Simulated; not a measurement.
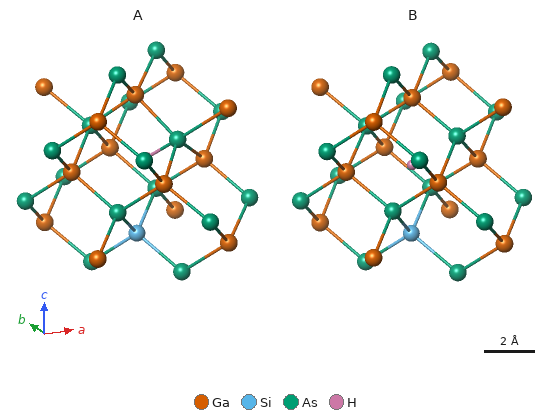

Two geometries of a defect cell of composition Ga$_{31}$SiAs$_{32}$H (cell charge +1), drawn at one scale. One is the start of a relaxation, the other its converged end. The picture is a ball-and-stick view of the atoms within 5.8 Å of the atom that moves most (axes of the cell of the calculation (origin shifted)), seen slightly off an axis.

All numbers below come from an electronic-structure code, DFT, PBEsol, PAW, plane waves. Settings: plane-wave cutoff 420 eV; k-point mesh 1 × 1 × 1; mesh shifted by (0.25, 0.25, 0.25); collinear spin; atoms relaxed in a fixed cell; force threshold 0.03 eV/Å; at most 80 steps.

### Which of the two is the end point?

Structure A is the relaxed one. The atoms of the start lie slightly off their symmetric places, so part of the fall in energy undoes that. The H atom moves most: 0.52 Å along [2 −1 2]. Largest moves by element: H 0.52 Å, As 0.26 Å, Ga 0.14 Å, Si 0.05 Å. The cell stays as it was. Near-neighbour distances that change, for instance: As–H 2.412 → 1.655 Å, As–Ga 2.457 → 2.685 Å, As–Ga 2.386 → 2.476 Å, As–Si 2.493 → 2.404 Å. New bonds form, among them: As–H (2.41 → 1.65 Å). Bond angles that change, for instance: As–Ga–As 109.6° → 100.5°, As–Ga–As 107.3° → 99.4°, As–Ga–As 107.7° → 100.9°. The energy falls by 0.590 eV per cell of the calculation in 11 geometry steps. The largest force component goes from 0.71 to 0.0033 eV/Å. The run took 16 s on 1 × NVIDIA GB200 with 8 threads of Arm Neoverse-V2, peak memory 2.2 GiB.

Limits of the set-up: the cell is charged, on a uniform background, and energies carry no finite-size correction.
